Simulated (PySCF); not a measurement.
C2H4F2Hg: single-point calculation

The run: single-point calculation of C2H4F2Hg (Hg(F)2(C2H4)). Method and program: RKS B3LYP, Hg def2-SVP with ECP60, F def2-SVP, C def2-SVP, H def2-SVP; non-relativistic Hamiltonian with a scalar-relativistic core potential; density fitting (PySCF 2.14.0).

It belongs to a series of runs on one base structure; here: finer grid at the relaxed geometry.

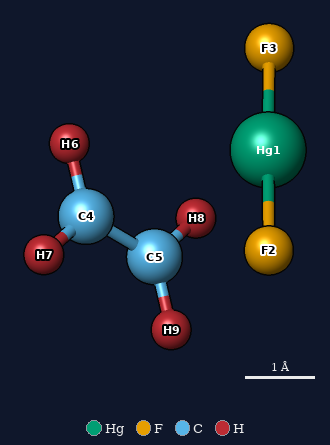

*The input geometry (ball-and-stick view, seen at a tilt; atoms are numbered from 1 in the order of the input). Sticks mark near contacts.*

Bond lengths as drawn: C–C 1.34 Å, C–H 1.10 Å and F–Hg 1.94 Å.

Input:
```python
mol = gto.M(atom='''
Hg     0.18671     0.27895     0.00000
F      1.97332    -0.47553     0.00000
F     -1.58613     1.07029     0.00000
C     -1.45013    -2.50759     0.66887
C     -1.45013    -2.50759    -0.66887
H     -2.16766    -1.90569     1.23658
H     -0.74324    -3.11459     1.24459
H     -2.16766    -1.90569    -1.23658
H     -0.74324    -3.11459    -1.24459''',
    basis={'Hg': 'def2-SVP', 'F': 'def2-SVP', 'C': 'def2-SVP', 'H': 'def2-SVP'},
    ecp={'Hg': 'def2-SVP'},
    charge=0, spin=0)
mf = dft.RKS(mol, xc='B3LYP')
mf.grids.atom_grid = (75, 302)  # f atoms: at least (60, 302), unpruned
mf = mf.density_fit()  # Hg def2-universal-JKFIT, F def2-universal-JKFIT, C def2-universal-JKFIT, H def2-universal-JKFIT
mf.conv_tol = 1e-09; mf.max_cycle = 55
mf.kernel(dm0)
```

The script is an equivalent of the set-up of the self-consistent field. The run itself was carried out by a driver, which started from the orbitals of the step before it where there was one and computed the further properties.

Hardware: 2 threads of Arm Neoverse V1, 24 GiB of memory available, shared host.

Run as:
```bash
OMP_NUM_THREADS=2 python <driver script>
```

The program's output:
```
init E= -431.577603184166
  HOMO = -0.298145430612198  LUMO = -0.0826286660527558  gap/eV = 5.86451
cycle= 1 E= -431.577603396265  delta_E= -2.12e-07  |g|= 0.000182  |ddm|= 0.000753
  HOMO = -0.29814747499184  LUMO = -0.0826429182183936  gap/eV = 5.86418
cycle= 2 E= -431.577603391081  delta_E= 5.18e-09  |g|= 0.000244  |ddm|= 0.000268
  HOMO = -0.298149101983707  LUMO = -0.0826349114611062  gap/eV = 5.86444
cycle= 3 E= -431.577603400412  delta_E= -9.33e-09  |g|= 7.03e-05  |ddm|= 0.000236
  HOMO = -0.298148600274317  LUMO = -0.082633929639286  gap/eV = 5.86445
cycle= 4 E= -431.577603401193  delta_E= -7.8e-10  |g|= 2.47e-05  |ddm|= 6.32e-05
  HOMO = -0.298148263162147  LUMO = -0.0826359813021185  gap/eV = 5.86439
Extra cycle  E= -431.577603400818  delta_E= 3.75e-10  |g|= 5.23e-05  |ddm|= 5.79e-05
converged SCF energy = -431.577603400818
```

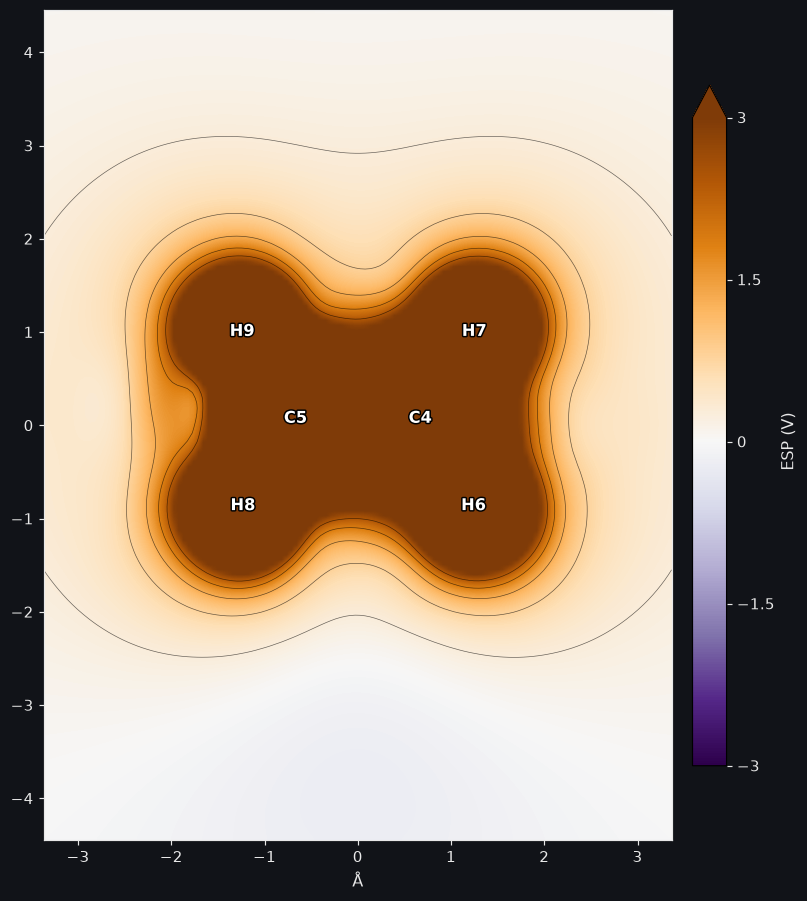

*Electrostatic potential on the plane of atoms C5, C4 and H6.*

The potential has no marked negative region in this plane.

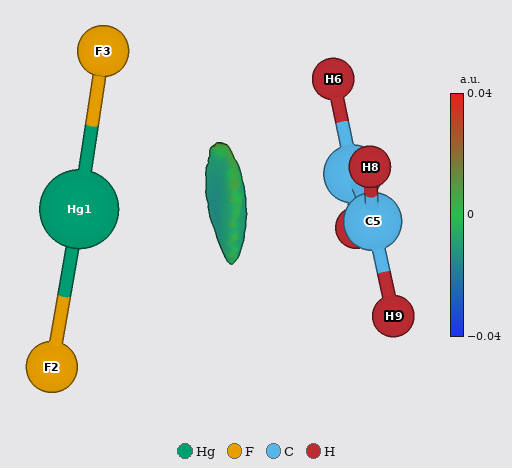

*Non-covalent interaction (NCI) plot: the surface where the reduced density gradient is 0.6, for densities under 0.05 a.u., coloured by sign(λ₂)ρ; seen at an oblique angle.*

Results in brief:

| quantity | value |
| --- | --- |
| outcome | converged |
| total energy | −431.577603 hartree |
| HOMO | −8.11 eV |
| LUMO | −2.25 eV |
| largest force (length of the vector) | 0.043 eV/Å |
| dipole moment | 1.11 D |
| wall time | 16 s (CPU time 32 s) |
| peak memory | 1.5 GiB |
